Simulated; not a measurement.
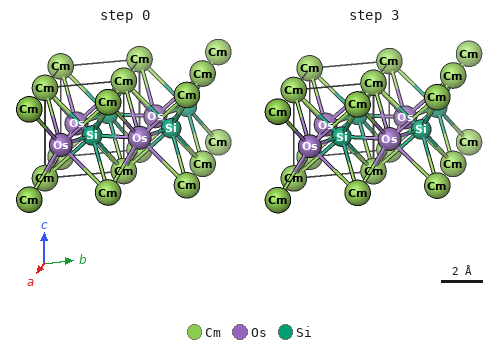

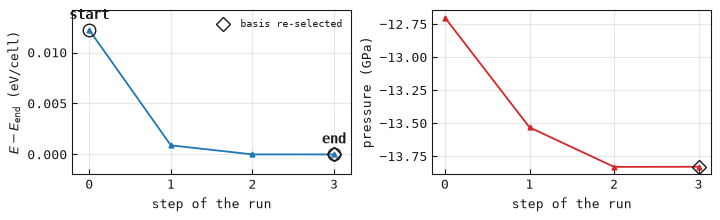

First and last geometry of a relaxation of a crystal of CmSiOs (built on the BaPtSb type) (coarse preliminary run), with the history of the run. Style: ball-and-stick. Shown: the cell of the calculation, repeated 2 × 2 × 1 with one cell outlined, slightly off an axis.

Case: volume 23.039 Å^3/atom.

All numbers below come from DFT PBEsol, scalar-relativistic, plane waves, PAW.

The input:
```yaml
crystal:
  lattice:
    - [4.1437265057, 0.0, 0.0]
    - [-2.0718632529, 3.5885724202, 0.0]
    - [0.0, 0.0, 4.6480933942]
  atoms:
    - { symbol: Cm, position: [0.0, 0.0, 0.0], spin: 7.51 }
    - { symbol: Os, position: [0.6666666667, 0.3333333333, 0.5] }
    - { symbol: Si, position: [0.3333333333, 0.6666666667, 0.5] }
basis:
  ecutwfc: 420
  ecutrho_ratio: 4
kpoints:
  mp_grid: { grid: [6, 6, 4] }
hamiltonian:
  xc: pbesol
scf:
  occupations: { method: gaussian, width: 0.05 }
output:
  forces: true
  stress: true
  eigenvalues: true
  populations: true
magnetization:
  spin_polarized: true
relax:
  f_tol: 0.04
  max_steps: 40
  cell: { stress_tol: 0.4, fix: [volume] }
```

Launched with:
```bash
dft run input.yaml --threads 4 --pin off --max-ram 4096MiB --backend cpu --events-out ev --progress --plain --runs-dir out
```

**Did the run converge, and what did it change?**

It converged. The atoms keep their places relative to the cell (all moves are under 0.005 Å). The drawn cell changes at constant volume: a = b 4.144 → 4.188 Å (+1.1 %), c 4.648 → 4.549 Å (−2.1 %). Among the contacts that change: Os2–Si3 2.392 → 2.418 Å, Cm1–Si3 3.335 → 3.320 Å, Cm1–Os2 3.335 → 3.320 Å. The space group stays P-6m2 (No. 187). Over 2 accepted moves (3 points after the start) the energy falls by 12.2 meV per cell of the calculation. All forces vanish by symmetry, so only the cell relaxes. Pressure: −12.70 GPa at the start and −13.83 GPa at the end. The SCF was repeated once at an unchanged geometry on a basis and grid sized afresh for the cell, which shifted the energy by less than 0.05 meV per cell of the calculation at most. The run may lie on a higher electronic state than the lowest, so the end point isn't shown to be the ground-state structure.

```
step  E − E(0), meV/atom  pressure, GPa                      note
   0                0.00         -12.70                          
   1               -3.77         -13.53                          
   2               -4.07         -13.83                          
   3               -4.07         -13.83  same geometry, new basis
```

Run time: a run of the PBEsol fixed-volume relaxation behind this (3 atoms in its input) took 14 s of wall time on 4 threads (processor not recorded). The program was a development build.
